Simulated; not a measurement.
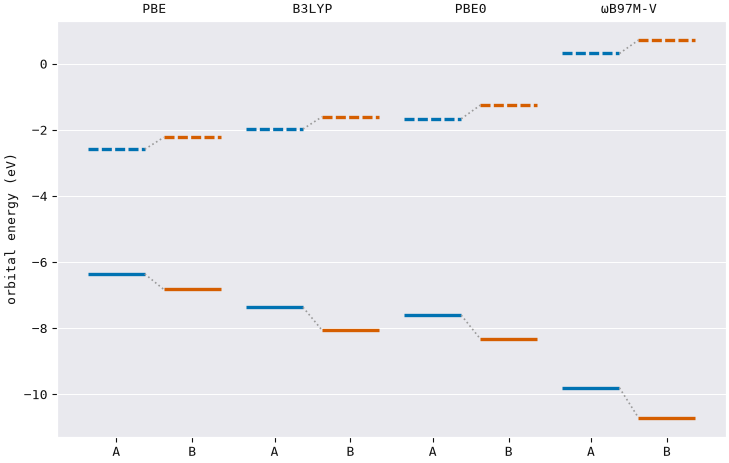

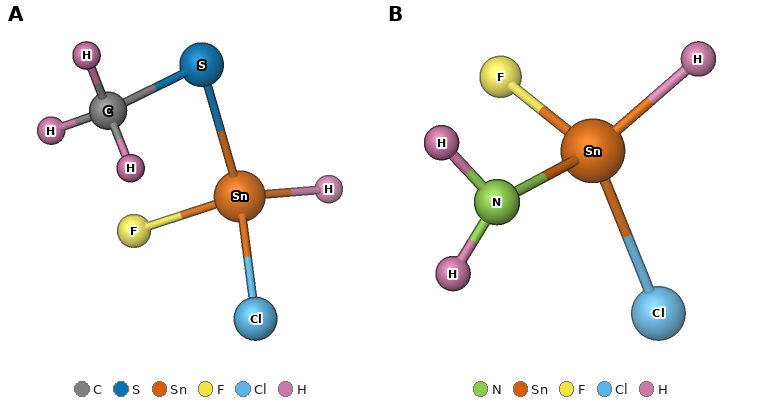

One change: A, CH₄ClFSSn (SMILES C[S][Sn@H]([F])[Cl]), becomes B, SnNH₃ClF (SMILES [NH2][Sn@H]([F])[Cl]). CH₃S (bound through S) on Sn is replaced by NH₂. HOMO (solid) and LUMO (dashed) computed in def2-TZVPP at PBE0-D4/def2-TZVP geometries, both minima by their frequencies, gas phase. Empty levels above zero depend strongly on the basis.

Question: What does the change do to HOMO and LUMO?

Answer: PBE: the HOMO falls by 0.47 eV, the LUMO rises by 0.36 eV, and the separation goes from 3.77 to 4.60 eV. B3LYP: the HOMO falls by 0.69 eV, the LUMO rises by 0.37 eV, and the separation goes from 5.39 to 6.45 eV. PBE0: the HOMO falls by 0.72 eV, the LUMO rises by 0.41 eV, and the separation goes from 5.94 to 7.07 eV. ωB97M-V: the HOMO falls by 0.90 eV, the LUMO rises by 0.40 eV, and the separation goes from 10.12 to 11.42 eV.

Question: Do the functionals agree on the effect?

Answer: They agree on the direction for both levels; the HOMO shift lies between −0.90 and −0.47 eV and the LUMO shift between 0.36 and 0.41 eV, while the separations themselves differ by up to 6.8 eV between functionals.

Caveats: core potentials past krypton; spin-orbit coupling is left out, and with Sn it can shift these values; one conformer of each flexible molecule.
